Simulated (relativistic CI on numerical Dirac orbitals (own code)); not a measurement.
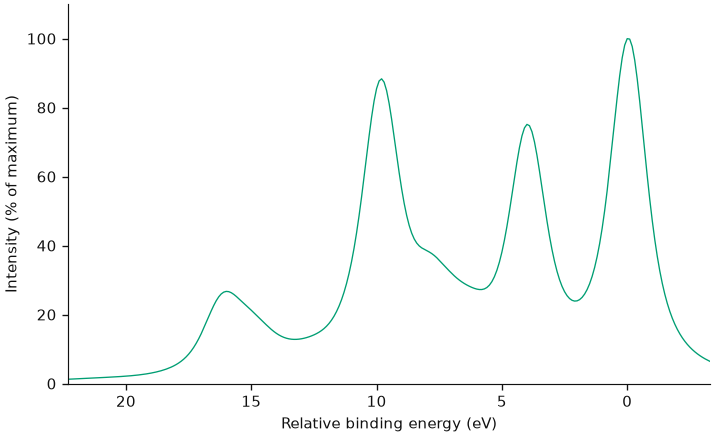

3s photoemission of nominal Cr²⁺ (d⁴) with U_dd = 5.7, U_pd = 6.7, 10Dq = 0.55 (ligand 0.9), V(eg) = 1.8, V(t2g) = −0.95 eV, final-state hopping scaled by 0.9. Charge-transfer multiplet model of a cubic metal–ligand cluster, up to 2 ligand holes (L), atomic integrals computed for Dirac–Coulomb–Breit ions and scaled by 0.8, 300 K, Voigt broadening (Lorentzian 1.4 eV, Gaussian 0.8 eV). Energies are counted from the highest peak in the lower part of the range.

Q: Estimate the charge-transfer energy Δ and the make-up of the ground state.

A: Δ = 6.2 eV, close to U_dd. The ground state is 78 % d⁴, 21 % d⁵L and 1 % d⁶L², with 4.23 d electrons and S = 2.00. The main maxima lie at 0.0 eV (100), 4.0 eV (75), 9.8 eV (88) and 16.0 eV (27), heights in % of the largest.

Caveat: exchange splitting of an s hole is too large without intra-shell correlation.
